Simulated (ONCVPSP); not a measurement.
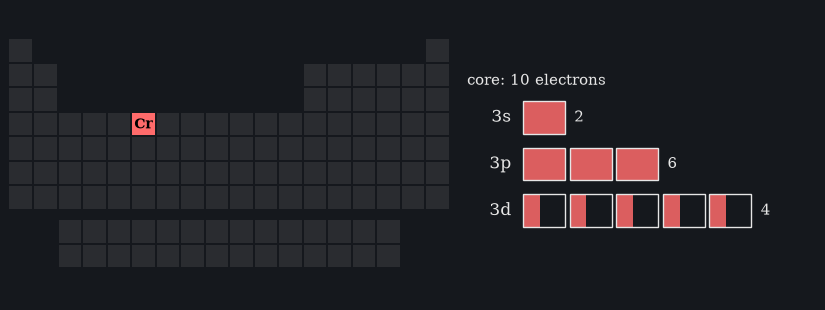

**Figure 1.** Left, the place of chromium in the periodic table; right, the valence shells of the reference configuration: a box for each of the 2l + 1 orbitals, shaded by the share of the shell that is filled, with the electron count at the right.

Pseudopotential generation for Cr

System: chromium (Cr, Z = 24), core [Ne], reference valence 3s2 3p6 3d4 (an ion of charge +2), valence charge 14.
Method: ONCV potential, LDA (Perdew-Zunger), scalar-relativistic, made with ONCVPSP 4.0.1.

**Input**
```
# ATOM AND REFERENCE CONFIGURATION
# atsym  z   nc   nv     iexc    psfile
  Cr 24.00    3    3        3      upf
#
#   n    l    f
    1    0    2.00
    2    0    2.00
    2    1    6.00
    3    0    2.00
    3    1    6.00
    3    2    4.00
#
# PSEUDOPOTENTIAL AND OPTIMIZATION
# lmax
    3
#
#   l,   rc,      ep,       ncon, nbas, qcut
    0    1.20    0.00    4    8   12.60
    1    1.45    0.00    4    8   11.20
    2    2.05    0.00    4    9    6.10
    3    1.85    0.31    4    7    6.30
#
# LOCAL POTENTIAL
# lloc, lpopt,  rc(5),   dvloc0
    4    5    0.75    0.00
#
# VANDERBILT-KLEINMAN-BYLANDER PROJECTORs
# l, nproj, debl
    0    2    0.70
    1    2    2.00
    2    2    3.20
    3    1    3.50
#
# MODEL CORE CHARGE
# icmod, fcfact, rcfact
    3    1.75    1.35
#
# LOG DERIVATIVE ANALYSIS
# epsh1, epsh2, depsh
   -5.00    5.00    0.04
#
# OUTPUT GRID
# rlmax, drl
    6.00    0.01
#
# TEST CONFIGURATIONS
# ncnf
    4
# nvcnf
#   n    l    f
    4
    3    0    2.00
    3    1    6.00
    3    2    5.00
    4    0    1.00
#
    3
    3    0    2.00
    3    1    6.00
    3    2    5.00
#
    3
    3    0    2.00
    3    1    6.00
    3    2    3.00
#
    4
    3    0    2.00
    3    1    6.00
    3    2    4.00
    4    0    1.00
#
```

Hardware: 1 CPU thread, shared host.

Launched with:
```bash
oncvpsp.x < Cr.dat > Cr.out
```

**The program's output (extracts)**
```
ONCVPSP  (Optimized Norm-Conservinng Vanderbilt PSeudopotential)
scalar-relativistic version 4.0.1

#   n    l    f        energy (Ha)
    1    0    2.00    -2.1638539E+02
    2    0    2.00    -2.5248326E+01
    2    1    6.00    -2.1382725E+01
    3    0    2.00    -3.4832789E+00
    3    1    6.00    -2.4415733E+00
    3    2    4.00    -8.5044181E-01

Reference configufation results
  iterations    21
  all-electron total energy (Ha)   -1.04761464D+03

Begin loop to  construct optimized pseudo wave functions
and semi-local pseudopoentials for all angular momenta

WARNING wellstate: negative energy specified for n= 4 l=  0
WARNING scattering state with energy  0.25000000
WARNING will be used for the first projector

   Wellstate for l =  0  n =  5
     eigenvalue =   0.2500
     asymptotic potential =   0.7500
     half-point radius =  3.6362

Calculating optimized projector #   1

 for l=   0

    Fraction of norm inside rc  0.829477
    Optimizing pswf for qcut=  12.59 a_B^-1,  ecut=  79.22 Ha
    Residual kinetic energy error=  2.41D-08 Ha

    Energy error per electron        Cutoff
         Ha          eV             Ha
         0.01000     0.27211       35.03
         0.00100     0.02721       45.86
         0.00010     0.00272       54.63
         0.00001     0.00027       62.24

Calculating optimized projector #   2

 for l=   0

    Fraction of norm inside rc  0.028502
    Optimizing pswf for qcut=  12.59 a_B^-1,  ecut=  79.22 Ha
    Residual kinetic energy error=  4.67D-09 Ha

    Energy error per electron        Cutoff
         Ha          eV             Ha
         0.01000     0.27211       24.91
         0.00100     0.02721       38.27
         0.00010     0.00272       49.24
         0.00001     0.00027       58.33

WARNING wellstate: negative energy specified for n= 4 l=  1
WARNING scattering state with energy  0.25000000
WARNING will be used for the first projector

   Wellstate for l =  1  n =  5
     eigenvalue =   0.2500
     asymptotic potential =   0.7500
     half-point radius =  4.4901

Calculating optimized projector #   1

 for l=   1

    Fraction of norm inside rc  0.890786
    Optimizing pswf for qcut=  11.21 a_B^-1,  ecut=  62.81 Ha
    Residual kinetic energy error=  6.15D-09 Ha

    Energy error per electron        Cutoff
         Ha          eV             Ha
         0.01000     0.27211       21.51
         0.00100     0.02721       28.68
         0.00010     0.00272       35.46
         0.00001     0.00027       41.62

Calculating optimized projector #   2

 for l=   1

    Fraction of norm inside rc  0.039463
    Optimizing pswf for qcut=  11.21 a_B^-1,  ecut=  62.81 Ha
    Residual kinetic energy error=  2.30D-09 Ha

    Energy error per electron        Cutoff
         Ha          eV             Ha
         0.01000     0.27211       15.48
         0.00100     0.02721       22.46
         0.00010     0.00272       28.85
         0.00001     0.00027       34.31

   Wellstate for l =  2  n =  6
     eigenvalue =   2.3496
     asymptotic potential =   2.8496
     half-point radius =  3.8875

Calculating optimized projector #   1

 for l=   2

    Fraction of norm inside rc  0.890308
    Optimizing pswf for qcut=   6.10 a_B^-1,  ecut=  18.64 Ha
    Residual kinetic energy error=  8.22D-04 Ha

    Energy error per electron        Cutoff
         Ha          eV             Ha
         0.01000     0.27211       15.47
         0.00100     0.02721       18.73
         0.00010     0.00272       66.61
         0.00001     0.00027       82.11

Calculating optimized projector #   2

 for l=   2

    Fraction of norm inside rc  0.136521
    Optimizing pswf for qcut=   6.10 a_B^-1,  ecut=  18.64 Ha
    Residual kinetic energy error=  1.19D-02 Ha

    Energy error per electron        Cutoff
         Ha          eV             Ha
         0.01000     0.27211       19.36
         0.00100     0.02721       75.80
         0.00010     0.00272       94.76
         0.00001     0.00027      119.46

   Wellstate for l =  3  n =  4
     eigenvalue =   0.3100
     asymptotic potential =   0.8100
     half-point radius =  3.6999

Calculating optimized projector #   1

 for l=   3

    Fraction of norm inside rc  0.064781
    Optimizing pswf for qcut=   6.31 a_B^-1,  ecut=  19.89 Ha
    Residual kinetic energy error=  2.25D-05 Ha

    Energy error per electron        Cutoff
         Ha          eV             Ha
         0.01000     0.27211        5.75
         0.00100     0.02721       11.65
         0.00010     0.00272       16.76
         0.00001     0.00027       28.41

Construct Vanderbilt / Kleinmman-Bylander projectors

B matrix Hermiticity error, ll=   0
   1   2   -3.1190E-04

  Orthonormal projector coefficients  2.3213E+01  2.4960E+00

B matrix Hermiticity error, ll=   1
   1   2   -1.9595E-04

  Orthonormal projector coefficients  9.1035E+00  1.1659E+00

B matrix Hermiticity error, ll=   2
   1   2    1.2772E-04

  Orthonormal projector coefficients -8.1404E+00 -2.7613E+00

Model core correction analysis
  based on d2Exc/dn_idn_j

d2excae - all-electron derivatives

   -4.004339D-02   -3.731625D-02   -2.815617D-02
   -3.731633D-02   -3.567943D-02   -2.783742D-02
   -2.815636D-02   -2.783750D-02   -2.666991D-02

d2excps - pseudofunction derivatives with no core correction

   -4.599519D-02   -4.297547D-02   -2.595886D-02
   -4.297568D-02   -4.069332D-02   -2.626457D-02
   -2.595852D-02   -2.626405D-02   -3.019753D-02

rms 2nd derivative error    4.105151E-03

rmatch, rhocmatch    0.4824   22.3399

Teter function model core charge with specified parameters

d2excps - pseudofunction derivatives with core correction

   -4.394732D-02   -4.091249D-02   -2.568407D-02
   -4.091270D-02   -3.858643D-02   -2.600263D-02
   -2.568367D-02   -2.600207D-02   -3.014727D-02

rms 2nd derivative error    2.992787E-03

Pseudoatom total energy  -82.991430

Diagnostic tests using Vanderbilt-Kleinman-Bylander pseudopotentials
  1 or more projectors used as specified by nproj input data

   l    rcore       rmatch      e in        delta e   norm test  slope test

   0   1.2046404   1.2412159  -3.4832789  -0.0000093   1.0001430   1.0001548
   0   1.2046404   1.2412159   0.2500000   0.0000427   1.0003817   1.0003817

   1   1.4500896   1.4941174  -2.4415733  -0.0000018   1.0001190   1.0001297
   1   1.4500896   1.4941174   0.2500000   0.0000344   1.0002408   1.0002408

   2   2.0515292   2.1138181  -0.8504418  -0.0000022   1.0000806   1.0000878
   2   2.0515292   2.1138181   2.3495582   0.0000108   1.0001502   1.0001502

   3   1.8531562   1.9094221   0.3100000   0.0000237   1.0000038   1.0000038

 Testing for bound ghosts
   n   l    E NL Schr. Eq   E Basis Diag.   E Cutoff

   1   0       -3.483288       -3.483243    181.17

   2   1       -2.441575       -2.441557    144.39

   3   2       -0.850444       -0.850371    105.48

   4   3       -0.137935        0.101304     61.81

 Testing for highly-localized positive-energy ghosts
       l    <radius>/rc     E Basis Diag.   E Cutoff

       0        0.727105       16.406127    181.17  WARNING - GHOST(+)

       3        0.867716        3.594887     61.81  WARNING - GHOST(+)

Test configuration 0

   n   l     f        eae           eps        diff
   1   0  2.0000 -216.38539319
   2   0  2.0000  -25.24832620
   2   1  6.0000  -21.38272463
   3   0  2.0000   -3.48327887   -3.48328815   -9.27D-06
   3   1  6.0000   -2.44157331   -2.44157507   -1.76D-06
   3   2  4.0000   -0.85044181   -0.85044400   -2.20D-06

    Total energies and differences
      AE_ref= -1.04761464D+03  AE_tst= -1.04761464D+03  dif=  0.00D+00
      PS_ref= -8.29914296D+01  PS_tst= -8.29914296D+01  dif=  9.95D-14
      PSP excitation error= -9.95D-14

Test configuration 1

   n   l     f        eae           eps        diff
   1   0  2.0000 -215.59853246
   2   0  2.0000  -24.45597452
   2   1  6.0000  -20.59110552
   3   0  2.0000   -2.70327550   -2.70323574    3.98D-05
   3   1  6.0000   -1.66652664   -1.66605385    4.73D-04
   3   2  5.0000   -0.11505606   -0.11738853   -2.33D-03
   4   0  1.0000   -0.15429491   -0.15296285    1.33D-03

    Total energies and differences
      AE_ref= -1.04761464D+03  AE_tst= -1.04847765D+03  dif= -8.63D-01
      PS_ref= -8.29914296D+01  PS_tst= -8.38561307D+01  dif= -8.65D-01
      PSP excitation error=  1.69D-03

Test configuration 2

   n   l     f        eae           eps        diff
   1   0  2.0000 -215.86007584
   2   0  2.0000  -24.70777639
   2   1  6.0000  -20.84379166
   3   0  2.0000   -2.96327473   -2.96504881   -1.77D-03
   3   1  6.0000   -1.92781314   -1.92871752   -9.04D-04
   3   2  5.0000   -0.37346507   -0.37780333   -4.34D-03

    Total energies and differences
      AE_ref= -1.04761464D+03  AE_tst= -1.04821523D+03  dif= -6.01D-01
      PS_ref= -8.29914296D+01  PS_tst= -8.35956484D+01  dif= -6.04D-01
      PSP excitation error=  3.62D-03

Test configuration 3

   n   l     f        eae           eps        diff
   1   0  2.0000 -217.05811316
   2   0  2.0000  -25.94692057
   2   1  6.0000  -22.07891085
   3   0  2.0000   -4.12767195   -4.10719400    2.05D-02
   3   1  6.0000   -3.07590343   -3.05739016    1.85D-02
   3   2  3.0000   -1.44761394   -1.41935940    2.83D-02

    Total energies and differences
      AE_ref= -1.04761464D+03  AE_tst= -1.04647446D+03  dif=  1.14D+00
      PS_ref= -8.29914296D+01  PS_tst= -8.18629298D+01  dif=  1.13D+00
      PSP excitation error=  1.17D-02

Test configuration 4

   n   l     f        eae           eps        diff
   1   0  2.0000 -216.03847973
   2   0  2.0000  -24.91104263
   2   1  6.0000  -21.04460510
   3   0  2.0000   -3.14263547   -3.14012293    2.51D-03
   3   1  6.0000   -2.10105619   -2.09887421    2.18D-03
   3   2  4.0000   -0.51815033   -0.51640311    1.75D-03
   4   0  1.0000   -0.42939230   -0.42969641   -3.04D-04

    Total energies and differences
      AE_ref= -1.04761464D+03  AE_tst= -1.04817439D+03  dif= -5.60D-01
      PS_ref= -8.29914296D+01  PS_tst= -8.35513921D+01  dif= -5.60D-01
      PSP excitation error=  2.11D-04
```

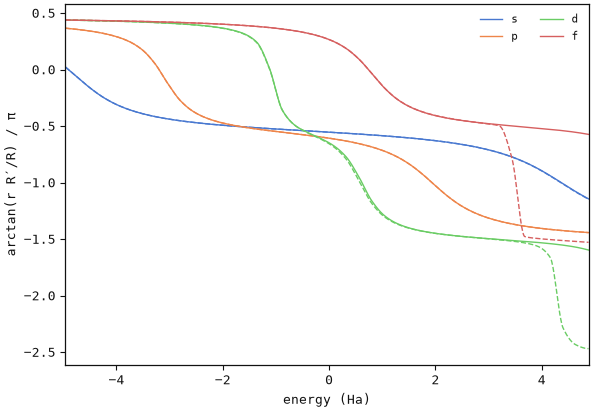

**Figure 2.** Unwrapped phase arctan(r R′/R) in units of π against energy, all-electron (solid) and pseudo (dashed); the pseudo phase is matched to the all-electron one at the reference energy. Here R(r) is the radial function.

- Range over which the phases agree within 0.05 rad: s: over the whole range drawn; p: over the whole range drawn; d: up to about 0.2 Ha; f: up to about 3.2 Ha.
- Poles, where the radial function vanishes at the test radius: s: all-electron at -1.8 Ha, pseudo at -1.8 Ha; p: all-electron at -1.7 Ha, pseudo at -1.7 Ha; d: all-electron at -0.6 and 3.1 Ha, pseudo at -0.6 and 3.0 Ha; f: all-electron at 3.5 Ha, pseudo at 3.2 and 4.0 Ha.
- Ghost states: Going away from the reference energies, the phases part by more than π/2 in: d at about 4.3 Ha (above its reference energy, pseudo phase lower); f at about 3.5 Ha (above its reference energy, pseudo phase lower, at the flagged ghost). Such a step is either a state that only one of the two atoms has or an ordinary level shifted in energy. The separate test gives: no bound ghost flagged; GHOST(+) flagged for f at 97.8 eV (flags above 300 eV left out).

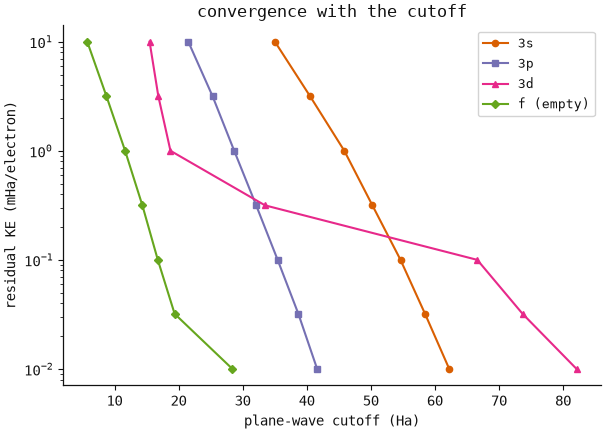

**Figure 3.** Residual kinetic energy of the pseudo-waves (the first of each channel, and further valence shells) beyond the plane-wave cutoff, as the generator prints it.

- Hardest wave at 1 mHa per electron: 3s, with rc = 1.20 bohr and qcut = 12.6 1/bohr. The optimisation minimises, but can't always remove, the kinetic energy above qcut²/2 = 79.4 Ha, and a larger rc would as a rule soften the wave at some cost in transferability.
- Cutoffs for the occupied states: 46 Ha for 1 mHa and 67 Ha for 0.1 mHa per electron. The first is set by 3s.
- Cutoffs for 1 mHa per electron: 3s: 46 Ha; 3p: 29 Ha; 3d: 19 Ha; f (empty): 12 Ha.

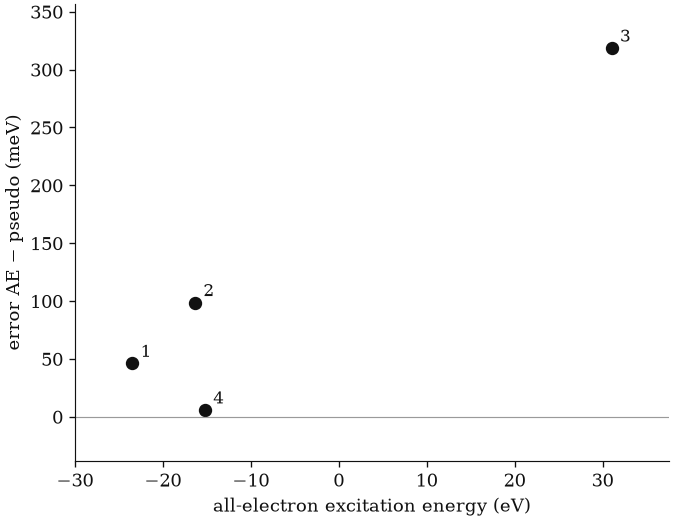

**Figure 4.** Errors, all-electron minus pseudo, of the energies of valence configurations relative to the unpolarised reference 3s2 3p6 3d4. Points: 1 = 3s2 3p6 3d5 4s1; 2 = 3s2 3p6 3d5; 3 = 3s2 3p6 3d3; 4 = 3s2 3p6 3d4 4s1.

- Worst configuration: 3s2 3p6 3d3 (charge +3): the error is +318 meV on an all-electron energy of +31.03 eV relative to the reference, or 1 %.
- Configurations within 10 meV and within 50 meV: 1 and 2 of 4.

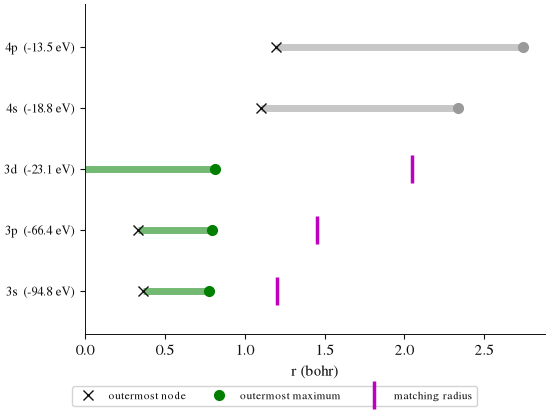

**Figure 5.** Outer shells of the all-electron reference atom: each bar runs from the outermost node (or the nucleus) to the outermost maximum of u(r); the tick is the radius chosen for the pseudo-wave. Shells without a tick have no pseudo-wave of their own. Levels, nodes and maxima are from ld1.x, scalar-relativistic.

- Radii against the shells: 3s: 1.20 bohr, outside the maximum; 3p: 1.45 bohr, outside the maximum; 3d: 2.05 bohr, outside the maximum.

**Key numbers**

- outcome: generated, with a spurious state above the valence levels
- cutoffs needed: 46 Ha and 67 Ha (the cutoffs at which the residual kinetic energy of the hardest occupied pseudo-wave falls to 1 and 0.1 mHa per electron)
- ghost test: no bound ghost flagged; GHOST(+) flagged for f at 97.8 eV (flags above 300 eV left out)
- largest excitation error: +318 meV (all-electron minus pseudo) for 3s2 3p6 3d3, out of 4 test configurations
- rms error of d²Exc/dni dnj: 4.11 mHa without and 2.99 mHa with the model core
- clearest signs, in the scattering phases, of states that the all-electron atom lacks: f near 3.6 Ha
- range over which the phases arctan(r R′/R) at the test radius agree within 0.05 rad (a looser test near the poles than one of phase shifts): s: over the whole range computed; p: over the whole range computed; d: up to about 0.2 Ha; f: up to about 3.2 Ha
- wall time: 4.2 s

**Remarks**

The scattering phases show an f state near 3.6 Ha, 3.3 Ha above the channel's reference energy, that the all-electron atom lacks; it spoils states at that energy. An excitation error of 318 meV in its own tests makes this a poorly transferable potential. The scattering phases part by more than π/2 and stay apart in d from about 4.3 Ha: a level there is either far displaced or one that only the pseudo-atom has. Warnings of the program, in the generation or the tests: wellstate: negative energy specified for n= 4 l= 0; wellstate: negative energy specified for n= 4 l= 1.
